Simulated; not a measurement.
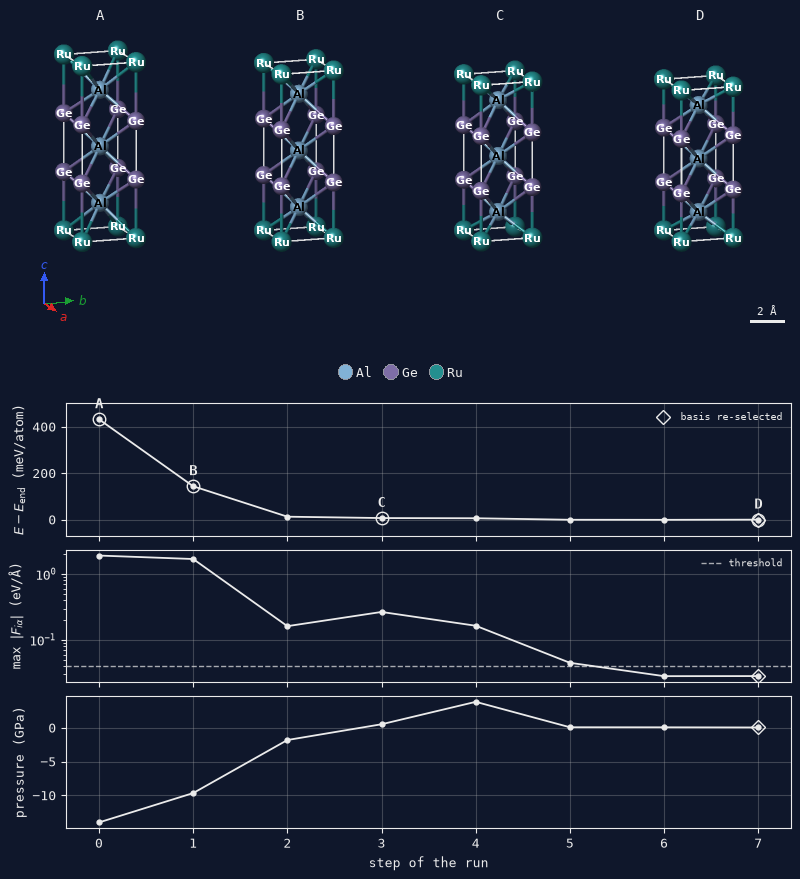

Frames of a relaxation of crystalline Al3Ge2Ru (a generated structure, set up in P4/mmm) (coarse preliminary run), marked on the history of the run. A ball-and-stick model of the cell of the calculation, seen slightly off an axis.

Theory: DFT PBE, scalar-relativistic, plane waves, PAW.

The input:
```yaml
crystal:
  lattice:
    - [3.35021203, 0.0, 0.0]
    - [0.0, 3.35021203, 0.0]
    - [0.0, 0.0, 10.6084923]
  atoms:
    - { symbol: Al, position: [0.5, 0.5, 0.17872] }
    - { symbol: Al, position: [0.5, 0.5, 0.5] }
    - { symbol: Al, position: [0.5, 0.5, 0.82128] }
    - { symbol: Ge, position: [0.0, 0.0, 0.333442] }
    - { symbol: Ge, position: [0.0, 0.0, 0.666558] }
    - { symbol: Ru, position: [0.0, 0.0, 0.0] }
basis:
  ecutwfc: 420
kpoints:
  mp_grid: { grid: [6, 6, 2] }
hamiltonian:
  xc: pbe
scf:
  occupations: { method: gaussian, width: 0.1 }
  lower_state_search: "off"
output:
  forces: true
  stress: true
  eigenvalues: true
relax:
  adjacent_minimum: "off"
  f_tol: 0.04
  max_steps: 70
  cell: { stress_tol: 0.4 }
```

Command:
```bash
dft run input.yaml --threads 1 --pin off --max-ram 2560MiB --backend cpu --events-out ev --progress --plain --runs-dir out
```

What happens along the run?

The energy falls by 432 meV per atom in 6 accepted moves (7 points after the start). Largest force component: 1.9 eV/Å at the start, 0.028 eV/Å at the end. Pressure: −14.00 GPa at the start and 0.05 GPa at the end. The SCF was repeated once at an unchanged geometry on a basis and grid sized afresh for the cell, which shifted the energy by 0.7 meV per atom at most. The largest moves relative to the cell, 0.30 Å, are those of Al1 and Al3. Al1 goes along −c. By element the largest moves are Al 0.30 Å, Ge 0.12 Å. Ru stays in place. The volume changes by −20.3 %, with a = b 3.350 → 3.226 Å (−3.7 %), c 10.608 → 9.114 Å (−14.1 %). Among the contacts that change: Al1–Al3 3.792 → 2.664 Å, Ge4–Ru6 3.537 → 2.917 Å, Al1–Ru6 3.034 → 2.642 Å, Al2–Ge4 2.955 → 2.810 Å. The space group stays P4/mmm (No. 123). Energy changes below include the shifts from bases selected anew. From step 0 to 1: Al atoms move most (0.17 Å), volume −10.8 %, energy −288 meV per atom. From step 1 to 3: Al atoms move most (0.18 Å), volume −10.3 %, energy −137 meV per atom. From step 3 to 7: Ge atoms move most (0.04 Å), volume −0.3 %, energy −6.9 meV per atom.

```
step  E − E(0), meV/atom  largest force component, eV/Å  pressure, GPa  volume, Å³/atom                      note
   0                0.00                         1.9116         -14.00           19.845                          
   1             -288.34                         1.6935          -9.65           17.692                          
   2             -419.45                         0.1618          -1.80           16.260                          
   3             -425.35                         0.2659           0.53           15.861                          
   4             -426.17                         0.1642           3.85           15.314                          
   5             -432.72                         0.0449           0.09           15.825                          
   6             -432.96                         0.0282           0.08           15.814                          
   7             -432.24                         0.0282           0.05           15.814  same geometry, new basis
```

Time and hardware: the PBE cell relaxation behind this (6 atoms in its input) took 32 s on one thread of Arm Neoverse V2, with a peak memory of 0.4 GiB. The host was shared, so the time is rough. The program was a development build.
